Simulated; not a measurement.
# C2H5BF radical: an energy map over bond length C2–B3 and dihedral C1–C2–B3–F4

A grid of calculations on C₂H₅BF, SMILES CC[B]F, spin multiplicity 2, to see where the energy is lowest and how it rises around there.

Method: UKS PBE-D4/def2-SVP; program: unnamed code.

### Step 1. Where the work starts

SMILES `CC[B]F`, 9 atoms, charge 0, spin multiplicity 2.

Atoms are counted from 1 here; the program's logs count them from 0.

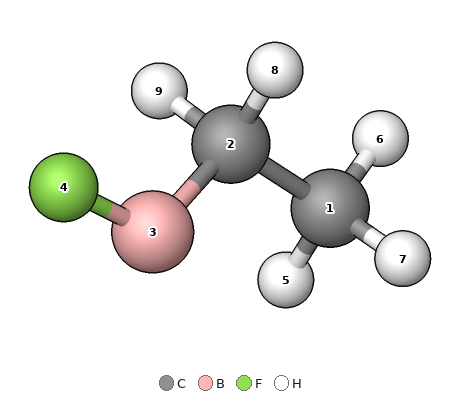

As it starts; carbon grey, boron pink, fluorine green, hydrogen white; atoms are numbered from 1 in the order of the file.

Geometry (Å):

```xyz
9
C2H5BF
C     0.3667    1.0613   -0.1231
C    -0.3694   -0.2757    0.0129
B     0.5060   -1.5578    0.2362
F    -0.0173   -2.7678    0.3553
H     1.0679    1.0482   -0.9818
H    -0.3360    1.9054   -0.2756
H     0.9672    1.2829    0.7821
H    -1.0964   -0.2554    0.8614
H    -1.0001   -0.4874   -0.8847
```

This geometry comes from a loose relaxation at PBE in a small basis, which is not shown.

### Step 2. Geometry optimisation

input.yaml reads:

```yaml
crystal:
  periodic: [false, false, false]
  atoms:
    - { symbol: C, position_ang: [0.366701, 1.061316, -0.12309] }
    - { symbol: C, position_ang: [-0.369359, -0.275703, 0.012893] }
    - { symbol: B, position_ang: [0.506045, -1.55785, 0.236218] }
    - { symbol: F, position_ang: [-0.017335, -2.767754, 0.355319] }
    - { symbol: H, position_ang: [1.067862, 1.048164, -0.981752] }
    - { symbol: H, position_ang: [-0.336008, 1.905367, -0.275627] }
    - { symbol: H, position_ang: [0.967192, 1.282854, 0.782099] }
    - { symbol: H, position_ang: [-1.096354, -0.255436, 0.861373] }
    - { symbol: H, position_ang: [-1.000144, -0.487359, -0.884733] }
magnetization:
  spin_polarized: true
  initial_magnetization: 1
basis:
  gaussian: { orbitals: def2-SVP }
hamiltonian:
  xc: pbe
  dispersion: d4
output:
  forces: true
relax:
  f_tol: 0.003
  max_steps: 120
```

Run with:

```console
$ dft run input.yaml --threads 1 --pin off --max-ram 2560MiB --backend cpu --events-out ev --progress --plain --runs-dir out
```

Standard output (excerpt; [...] marks lines left out):

```text
Warning: RAYON_NUM_THREADS=1 ignored (pool sized by the plan → 1); use --threads N
[...]
Functional definition: PBE
[...]
908 factors; their error is unknown
[...]
mean field -5537.28564057 eV, -203.4914939841 hartree, gradient 2.6e-5 eV, S^2 0.751533; 0 other end points of the search recorded, 0 dependent functions left out
[...]
reference -5537.28567341 eV, -203.4914951908 hartree; 16, 15 occupied and 65, 66 virtual orbitals, 908 factors
relax step   1: F+E_penalty+E_count = -5537.40927993 eV  Δ(F+E_penalty+E_count) = +0.000e0 eV  max|allowed force component| = 2.776e-2 eV/Å  Δτ_max = 0.0000 Å  (28 SCF iters, accepted)
[...]
relax step   3: F+E_penalty+E_count = -5537.40931702 eV  Δ(F+E_penalty+E_count) = -1.052e-5 eV  max|allowed force component| = 3.566e-3 eV/Å  Δτ_max = 0.0022 Å  (25 SCF iters, accepted)
[...]
relax step   4: F+E_penalty+E_count = -5537.40931782 eV  Δ(F+E_penalty+E_count) = -8.058e-7 eV  max|allowed force component| = 9.966e-4 eV/Å  Δτ_max = 0.0004 Å  (21 SCF iters, accepted)
908 factors; their error is unknown
mean field -5537.28567591 eV, -203.4914952827 hartree, gradient 3.8e-5 eV, S^2 0.751533; 1 other end points of the search recorded, 0 dependent functions left out
[...]
reference -5537.28570874 eV, -203.4914964890 hartree; 16, 15 occupied and 65, 66 virtual orbitals, 908 factors
Total energy: -5537.40935065 eV, -203.4960402456 hartree
Atom 0 at     0.366602     1.061342    -0.122956 Å, force    -0.000925     0.000961    -0.000364 eV/Å
Atom 1 at    -0.367657    -0.275388     0.012872 Å, force     0.000600    -0.000649     0.000997 eV/Å
Atom 2 at     0.506276    -1.558577     0.235909 Å, force    -0.000343    -0.000146    -0.000678 eV/Å
Atom 3 at    -0.021009    -2.766607     0.356200 Å, force     0.000230    -0.000656     0.000430 eV/Å
Atom 4 at     1.066923     1.050188    -0.982397 Å, force    -0.000226    -0.000413     0.000003 eV/Å
Atom 5 at    -0.336849     1.904903    -0.274339 Å, force     0.000297     0.000420    -0.000028 eV/Å
Atom 6 at     0.967882     1.283867     0.781559 Å, force    -0.000299    -0.000512     0.000107 eV/Å
Atom 7 at    -1.095654    -0.256945     0.860605 Å, force     0.000185     0.000479    -0.000287 eV/Å
Atom 8 at    -0.997914    -0.489184    -0.884753 Å, force     0.000483     0.000515    -0.000181 eV/Å
Dipole moment:    -0.185079     0.209874    -0.038834 e Å
```

Wall time 16 s (1 thread of Intel Xeon Platinum 8259CL at 2.50GHz (Skylake/Cascade Lake), shared host); peak memory 0.18 GiB.

The steps of the relaxation:

```
step  energy from step 1 (eV)  largest force component (eV/Å)
   1                   0.0000                          0.0278
   2                   0.0000                          0.0154
   3                   0.0000                          0.0036
   4                   0.0000                          0.0010
```

Bonds that changed most:

```
 bond  before (Å)  after (Å)  change (Å)
C1–C2       1.532      1.531      -0.001
C2–H9       1.117      1.117      +0.000
C1–H7       1.109      1.109      +0.000
C1–H6       1.109      1.109      -0.000
B3–F4       1.324      1.324      -0.000
C2–H8       1.118      1.118      +0.000
C1–H5       1.109      1.109      +0.000
C2–B3       1.568      1.568      -0.000
```

### Step 3. Plan of the scan

First coordinate, bond length C2–B3: 13 values from 1.318 to 2.039 Å. Second coordinate, dihedral C1–C2–B3–F4: 12 values from −180 to 150 °, periodic.

Nothing else is relaxed (all other coordinates rigid). Energies count from the relaxed molecule at the same level. Points are written as (first, second).

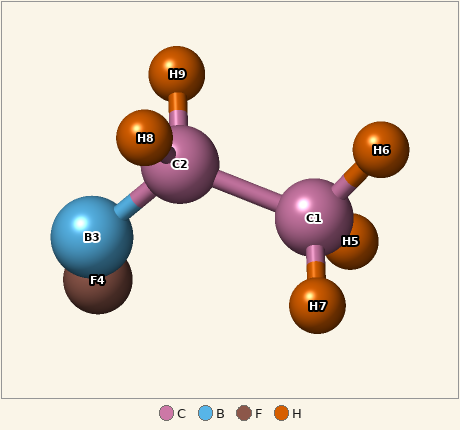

The geometry at (1.318 Å, −60°).

Of the runs on the grid, 3 are shown in the steps below; the others differ only in the two coordinates.

### Step 4. Grid point (1.558 Å, −180°)

input.yaml reads:

```yaml
crystal:
  periodic: [false, false, false]
  atoms:
    - { symbol: C, position_ang: [0.366602, 1.061342, -0.122956] }
    - { symbol: C, position_ang: [-0.367657, -0.275388, 0.012872] }
    - { symbol: B, position_ang: [0.500445, -1.550016, 0.234421] }
    - { symbol: F, position_ang: [-0.02748, -2.756702, 0.364951] }
    - { symbol: H, position_ang: [1.066923, 1.050188, -0.982397] }
    - { symbol: H, position_ang: [-0.336849, 1.904903, -0.274339] }
    - { symbol: H, position_ang: [0.967882, 1.283867, 0.781559] }
    - { symbol: H, position_ang: [-1.095654, -0.256945, 0.860605] }
    - { symbol: H, position_ang: [-0.997914, -0.489184, -0.884753] }
magnetization:
  spin_polarized: true
  initial_magnetization: 1
basis:
  gaussian: { orbitals: def2-SVP }
hamiltonian:
  xc: pbe
  dispersion: d4
output:
  forces: true
```

Run with:

```console
$ dft run input.yaml --threads 1 --pin off --max-ram 2560MiB --backend cpu --events-out ev --progress --plain --runs-dir out
```

Standard output (excerpt; [...] marks lines left out):

```text
Warning: RAYON_NUM_THREADS=1 ignored (pool sized by the plan → 1); use --threads N
[...]
[... 1 set-up line as earlier in the session ...]
[...]
908 factors; their error is unknown
[...]
mean field -5537.28426732 eV, -203.4914435181 hartree, gradient 2.3e-5 eV, S^2 0.751531; 0 other end points of the search recorded, 0 dependent functions left out
[...]
reference -5537.28430014 eV, -203.4914447239 hartree; 16, 15 occupied and 65, 66 virtual orbitals, 908 factors
Total energy: -5537.40808985 eV, -203.4959939119 hartree
Atom 0 at     0.366602     1.061342    -0.122956 Å, force    -0.008461     0.017212    -0.005365 eV/Å
Atom 1 at    -0.367657    -0.275388     0.012872 Å, force    -0.100950     0.184078    -0.023977 eV/Å
Atom 2 at     0.500445    -1.550016     0.234421 Å, force     0.119253    -0.180632     0.029496 eV/Å
Atom 3 at    -0.027480    -2.756702     0.364951 Å, force     0.001661    -0.027326     0.002854 eV/Å
Atom 4 at     1.066923     1.050188    -0.982397 Å, force    -0.000371    -0.001751     0.000514 eV/Å
Atom 5 at    -0.336849     1.904903    -0.274339 Å, force     0.002031     0.002251     0.000042 eV/Å
Atom 6 at     0.967882     1.283867     0.781559 Å, force    -0.000893    -0.001878    -0.000152 eV/Å
Atom 7 at    -1.095654    -0.256945     0.860605 Å, force    -0.007334     0.004942    -0.001457 eV/Å
Atom 8 at    -0.997914    -0.489184    -0.884753 Å, force    -0.004936     0.003104    -0.001956 eV/Å
Dipole moment:    -0.186582     0.213127    -0.039367 e Å
```

Run time: 3.2 s. Hardware: 1 thread of Intel Xeon Platinum 8259CL at 2.50GHz (Skylake/Cascade Lake), shared host; peak memory 0.16 GiB.

On the map this point reads 0.0013 eV.

### Step 5. Point (1.318 Å, −60°)

Changes to input.yaml since step 4:

```diff
@@ -5,4 +5,4 @@
     - { symbol: C, position_ang: [-0.367657, -0.275388, 0.012872] }
-    - { symbol: B, position_ang: [0.500445, -1.550016, 0.234421] }
-    - { symbol: F, position_ang: [-0.02748, -2.756702, 0.364951] }
+    - { symbol: B, position_ang: [0.36672, -1.353668, 0.200293] }
+    - { symbol: F, position_ang: [1.281564, -1.751608, -0.6695] }
     - { symbol: H, position_ang: [1.066923, 1.050188, -0.982397] }
```

Run with:

```console
$ dft run input.yaml --threads 1 --pin off --max-ram 2560MiB --backend cpu --events-out ev --progress --plain --runs-dir out
```

Standard output (excerpt; [...] marks lines left out):

```text
Warning: RAYON_NUM_THREADS=1 ignored (pool sized by the plan → 1); use --threads N
[...]
[... 1 set-up line as earlier in the session ...]
[...]
908 factors; their error is unknown
[...]
mean field -5536.03992980 eV, -203.4457149575 hartree, gradient 1.4e-5 eV, S^2 0.751477; 0 other end points of the search recorded, 0 dependent functions left out
[...]
reference -5536.03996315 eV, -203.4457161831 hartree; 16, 15 occupied and 65, 66 virtual orbitals, 908 factors
Total energy: -5536.17112066 eV, -203.4505361328 hartree
Atom 0 at     0.366602     1.061342    -0.122956 Å, force     0.162670     0.392636    -0.170233 eV/Å
Atom 1 at    -0.367657    -0.275388     0.012872 Å, force    -6.804737     8.427874    -0.384446 eV/Å
Atom 2 at     0.366720    -1.353668     0.200293 Å, force     6.116747    -8.764562     1.098360 eV/Å
Atom 3 at     1.281564    -1.751608    -0.669500 Å, force     0.708206    -0.518385    -0.261577 eV/Å
Atom 4 at     1.066923     1.050188    -0.982397 Å, force    -0.010647    -0.029800     0.002320 eV/Å
Atom 5 at    -0.336849     1.904903    -0.274339 Å, force     0.011203    -0.034427     0.026180 eV/Å
Atom 6 at     0.967882     1.283867     0.781559 Å, force    -0.032832    -0.019987     0.011605 eV/Å
Atom 7 at    -1.095654    -0.256945     0.860605 Å, force    -0.151464     0.504204    -0.215898 eV/Å
Atom 8 at    -0.997914    -0.489184    -0.884753 Å, force     0.000853     0.042449    -0.106311 eV/Å
Dipole moment:    -0.202279     0.350870    -0.069681 e Å
```

Run time: 3.5 s. Hardware: 1 thread of Intel Xeon Platinum 8259CL at 2.50GHz (Skylake/Cascade Lake), shared host; peak memory 0.16 GiB.

Energy on the map's scale: 1.24 eV.

### Step 6. Point (1.738 Å, −30°)

Changes to input.yaml since step 5:

```diff
@@ -5,4 +5,4 @@
     - { symbol: C, position_ang: [-0.367657, -0.275388, 0.012872] }
-    - { symbol: B, position_ang: [0.36672, -1.353668, 0.200293] }
-    - { symbol: F, position_ang: [1.281564, -1.751608, -0.6695] }
+    - { symbol: B, position_ang: [0.60074, -1.697277, 0.260017] }
+    - { symbol: F, position_ang: [1.83023, -1.812536, -0.216326] }
     - { symbol: H, position_ang: [1.066923, 1.050188, -0.982397] }
```

Run with:

```console
$ dft run input.yaml --threads 1 --pin off --max-ram 2560MiB --backend cpu --events-out ev --progress --plain --runs-dir out
```

Standard output (excerpt; [...] marks lines left out):

```text
Warning: RAYON_NUM_THREADS=1 ignored (pool sized by the plan → 1); use --threads N
[...]
[... 1 set-up line as earlier in the session ...]
[...]
908 factors; their error is unknown
[...]
mean field -5537.03241430 eV, -203.4821880901 hartree, gradient 3.4e-5 eV, S^2 0.751642; 0 other end points of the search recorded, 0 dependent functions left out
[...]
reference -5537.03244711 eV, -203.4821892960 hartree; 16, 15 occupied and 65, 66 virtual orbitals, 908 factors
Total energy: -5537.15805593 eV, -203.4868053349 hartree
Atom 0 at     0.366602     1.061342    -0.122956 Å, force     0.245723    -0.226335    -0.042816 eV/Å
Atom 1 at    -0.367657    -0.275388     0.012872 Å, force     0.783697    -1.698585     0.585113 eV/Å
Atom 2 at     0.600740    -1.697277     0.260017 Å, force    -1.015703     1.843513    -0.549322 eV/Å
Atom 3 at     1.830230    -1.812536    -0.216326 Å, force    -0.261940     0.114618     0.115709 eV/Å
Atom 4 at     1.066923     1.050188    -0.982397 Å, force     0.015067     0.039236    -0.018071 eV/Å
Atom 5 at    -0.336849     1.904903    -0.274339 Å, force    -0.041502    -0.007606     0.006524 eV/Å
Atom 6 at     0.967882     1.283867     0.781559 Å, force    -0.005969     0.050618     0.012202 eV/Å
Atom 7 at    -1.095654    -0.256945     0.860605 Å, force     0.141885    -0.010741    -0.136183 eV/Å
Atom 8 at    -0.997914    -0.489184    -0.884753 Å, force     0.138742    -0.104719     0.026843 eV/Å
Dipole moment:    -0.095499     0.209931    -0.052581 e Å
```

Wall time 3.3 s (1 thread of Intel Xeon Platinum 8259CL at 2.50GHz (Skylake/Cascade Lake), shared host); peak memory 0.15 GiB.

On the map this point reads 0.25 eV.

### Step 7. The map

156 points were computed. Energies in eV, from the relaxed molecule at the same level:

| dihedral C1–C2–B3–F4 (°) ↓, bond length C2–B3 (Å) → | 1.318 | 1.378 | 1.438 | 1.498 | 1.558 | 1.618 | 1.678 | 1.738 | 1.799 | 1.859 | 1.919 | 1.979 | 2.039 |
| --- | --- | --- | --- | --- | --- | --- | --- | --- | --- | --- | --- | --- | --- |
| 150 | 1.16 | 0.61 | 0.27 | 0.08 | 0.02 | 0.04 | 0.13 | 0.25 | 0.41 | 0.59 | 0.77 | 0.95 | 1.14 |
| 120 | 1.23 | 0.67 | 0.32 | 0.13 | 0.06 | 0.08 | 0.16 | 0.28 | 0.43 | 0.61 | 0.79 | 0.97 | 1.15 |
| 90 | 1.26 | 0.70 | 0.35 | 0.15 | 0.08 | 0.10 | 0.17 | 0.29 | 0.45 | 0.62 | 0.80 | 0.98 | 1.16 |
| 60 | 1.24 | 0.67 | 0.32 | 0.13 | 0.06 | 0.08 | 0.16 | 0.28 | 0.44 | 0.61 | 0.79 | 0.97 | 1.15 |
| 30 | 1.19 | 0.63 | 0.28 | 0.09 | 0.02 | 0.04 | 0.12 | 0.25 | 0.41 | 0.58 | 0.76 | 0.95 | 1.13 |
| 0 | 1.16 | 0.60 | 0.26 | 0.07 | 0.00 | 0.02 | 0.11 | 0.24 | 0.40 | 0.57 | 0.75 | 0.94 | 1.13 |
| −30 | 1.19 | 0.63 | 0.28 | 0.09 | 0.03 | 0.04 | 0.13 | 0.25 | 0.41 | 0.58 | 0.76 | 0.95 | 1.13 |
| −60 | 1.24 | 0.68 | 0.33 | 0.14 | 0.06 | 0.08 | 0.16 | 0.28 | 0.44 | 0.61 | 0.79 | 0.97 | 1.15 |
| −90 | 1.26 | 0.70 | 0.35 | 0.16 | 0.08 | 0.10 | 0.17 | 0.29 | 0.45 | 0.62 | 0.79 | 0.98 | 1.16 |
| −120 | 1.23 | 0.66 | 0.32 | 0.13 | 0.06 | 0.08 | 0.16 | 0.28 | 0.43 | 0.61 | 0.79 | 0.97 | 1.15 |
| −150 | 1.16 | 0.61 | 0.27 | 0.08 | 0.02 | 0.04 | 0.12 | 0.25 | 0.41 | 0.59 | 0.77 | 0.95 | 1.14 |
| −180 | 1.13 | 0.58 | 0.24 | 0.06 | 0.00 | 0.03 | 0.11 | 0.24 | 0.40 | 0.58 | 0.76 | 0.95 | 1.13 |

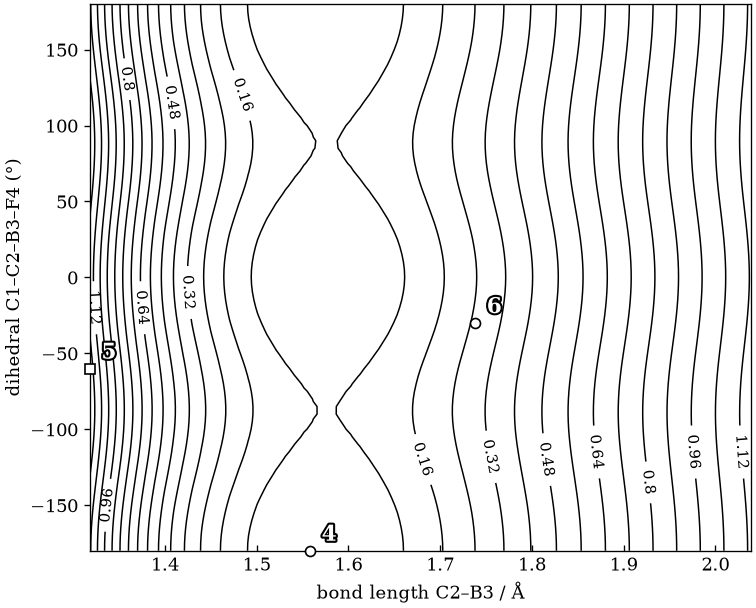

The map; numbers mark the steps of this session that print a point's run. In the figure: contour lines labelled in eV.

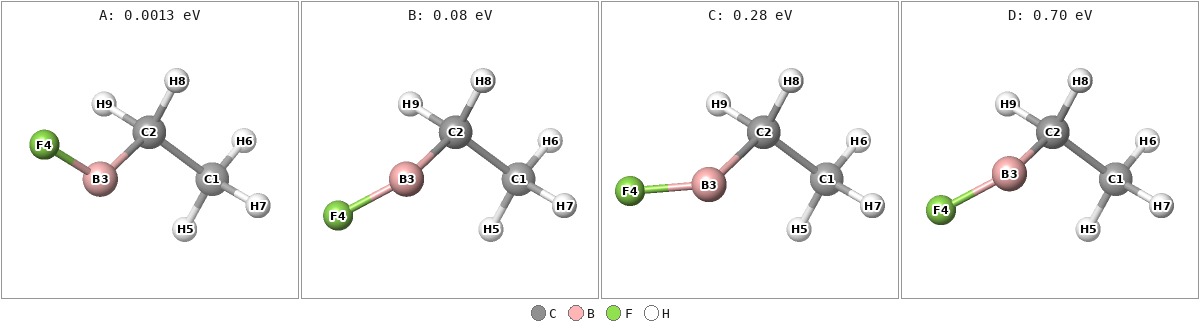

Structures on the grid, at one scale: A at (1.558 Å, −180°); B at (1.558 Å, −90°); C at (1.738 Å, −120°); D at (1.378 Å, −90°).

On the same grid, dipole moment (D):

```csv
"dihedral C1–C2–B3–F4 (°) ↓, bond length C2–B3 (Å) →",1.318,1.378,1.438,1.498,1.558,1.618,1.678,1.738,1.799,1.859,1.919,1.979,2.039
150,1.81,1.70,1.58,1.48,1.37,1.28,1.19,1.12,1.05,0.99,0.93,0.89,0.86
120,1.86,1.74,1.62,1.50,1.40,1.30,1.21,1.12,1.05,0.99,0.94,0.90,0.86
90,1.95,1.81,1.68,1.56,1.44,1.33,1.24,1.15,1.07,1.01,0.96,0.91,0.88
60,1.97,1.83,1.70,1.57,1.45,1.34,1.24,1.16,1.08,1.02,0.97,0.93,0.90
30,1.90,1.77,1.65,1.53,1.41,1.31,1.22,1.14,1.07,1.01,0.96,0.92,0.89
0,1.87,1.74,1.62,1.50,1.39,1.29,1.20,1.12,1.05,1.00,0.95,0.91,0.89
−30,1.90,1.77,1.65,1.53,1.41,1.31,1.22,1.14,1.06,1.00,0.96,0.92,0.89
−60,1.97,1.83,1.70,1.57,1.45,1.34,1.24,1.16,1.08,1.02,0.97,0.92,0.89
−90,1.95,1.81,1.68,1.55,1.44,1.33,1.23,1.15,1.07,1.01,0.95,0.91,0.88
−120,1.86,1.74,1.62,1.50,1.39,1.29,1.20,1.12,1.05,0.99,0.94,0.89,0.86
−150,1.81,1.70,1.58,1.48,1.37,1.28,1.19,1.12,1.05,0.99,0.93,0.89,0.86
−180,1.80,1.69,1.58,1.47,1.37,1.28,1.20,1.12,1.05,0.99,0.94,0.89,0.86
```

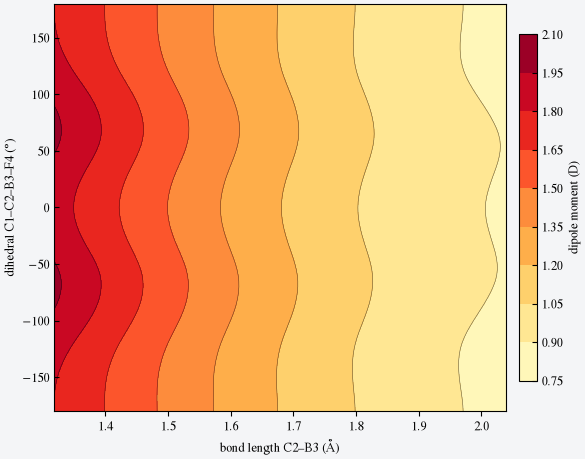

The dipole moment over the grid. Drawn: filled contours. Between grid points the surface is interpolated.

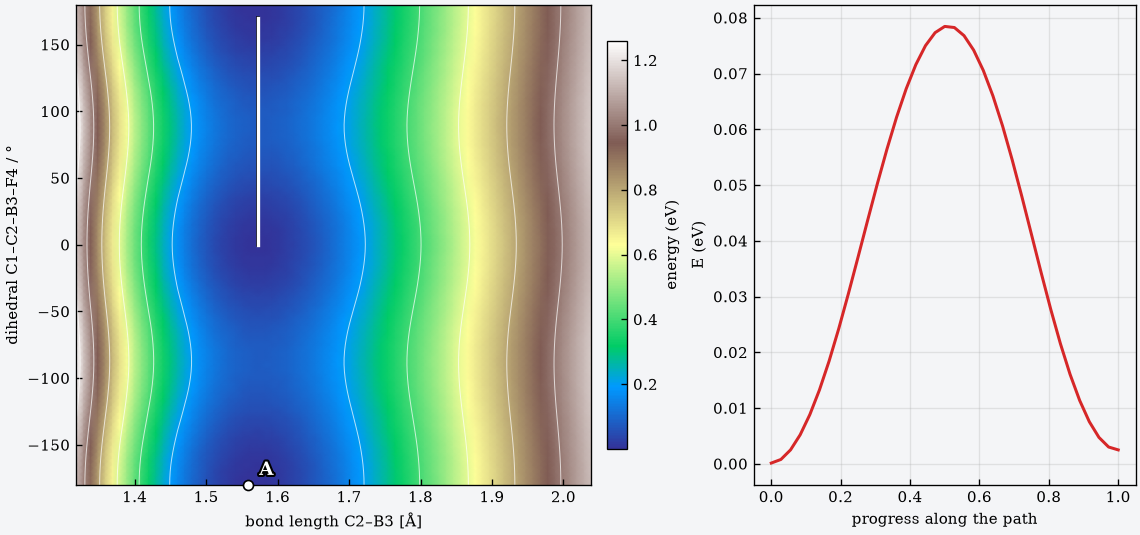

The easiest path on the interpolated surface, from its minimum near A. Drawn: a smooth colour map, a line along the lowest path, the energy along the path at the right. Between grid points the surface is interpolated.

### Step 8. Results

| quantity | value |
| --- | --- |
| lowest point | (1.558 Å, −180°), 0.0013 eV |
| highest computed point | (1.318 Å, −90°), 1.26 eV above the lowest |
| dipole moment (D) | 0.86 at (2.039 Å, −150°) to 1.97 at (1.318 Å, 60°); 1.37 at the lowest point |
| time for the whole task | 11 min on 1 thread, shared host |

**Reading.** The lowest computed point is at (1.558 Å, −180°), 0.0013 eV from the relaxed molecule at the same level; the map holds 2 wells of about this depth. The grid is coarse, so the true minimum lies between grid points and may sit elsewhere than the lowest one. No other kind of well shows on this grid. The highest computed point, (1.318 Å, −90°), lies 1.26 eV above the lowest. On the interpolated surface the easiest way out of the lowest well to the well at (1.558 Å, 0°) passes a barrier of about 0.078 eV. Round the minimum the two coordinates are nearly uncoupled.
